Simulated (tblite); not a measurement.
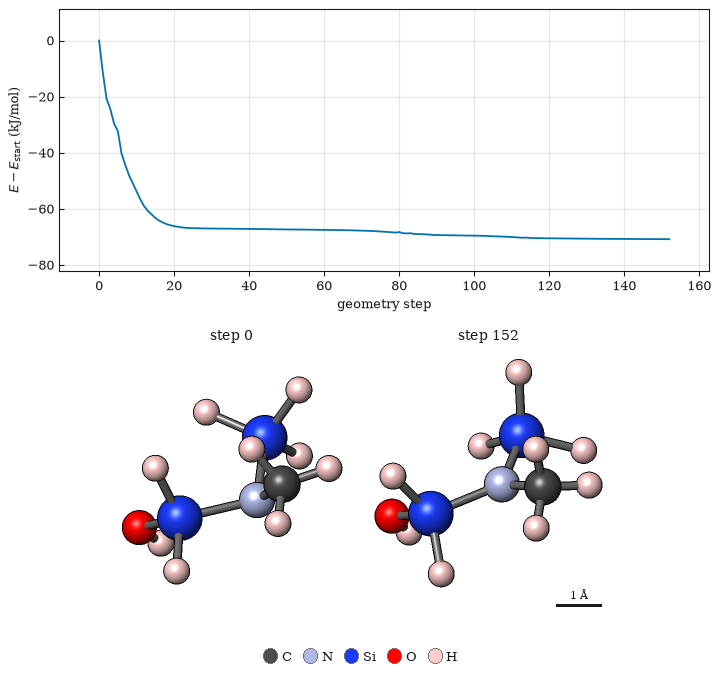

First and last geometry of a relaxation of CH$_{9}$NOSi$_{2}$, with the history of the run. A ball-and-stick model, seen from a free direction.

The calculation used GFN2-xTB geometry optimisation, gas phase (tblite). 

Q: What do the curves and the structures tell?

A: It converged. Over 152 geometry steps the energy falls by 70.8 kJ/mol. The atom that moves furthest after the best rigid fit is an H atom (1.17 Å). By element the largest moves are H 1.17 Å, N 0.46 Å, O 0.32 Å, Si 0.21 Å, C 0.11 Å. Some distances before and after: O–Si 1.695 → 1.619 Å, N–Si 1.795 → 1.739 Å, N–Si 1.779 → 1.734 Å, C–H 1.116 → 1.094 Å. Bond angles that change, for instance: Si–N–Si 111.9° → 126.0°, C–N–Si 105.8° → 115.7°, O–Si–H 110.3° → 101.4°. The run took 0.66 s on 1 thread of Arm Neoverse V2 (shared host).

| step | E − E(0), kJ/mol |
| --- | --- |
| 0 | 0.00 |
| 1 | -11.45 |
| 2 | -20.85 |
| 3 | -24.41 |
| 4 | -29.65 |
| 5 | -32.30 |
| 6 | -40.36 |
| 7 | -44.40 |
| 8 | -48.10 |
| 9 | -50.97 |
| 10 | -53.77 |
| 17 | -64.88 |
| 25 | -66.88 |
| 32 | -67.05 |
| 40 | -67.15 |
| 47 | -67.28 |
| 55 | -67.40 |
| 62 | -67.52 |
| 70 | -67.79 |
| 77 | -68.24 |
| 85 | -68.99 |
| 92 | -69.39 |
| 100 | -69.51 |
| 107 | -69.84 |
| 115 | -70.41 |
| 122 | -70.54 |
| 130 | -70.66 |
| 137 | -70.72 |
| 145 | -70.80 |
| 152 | -70.81 |
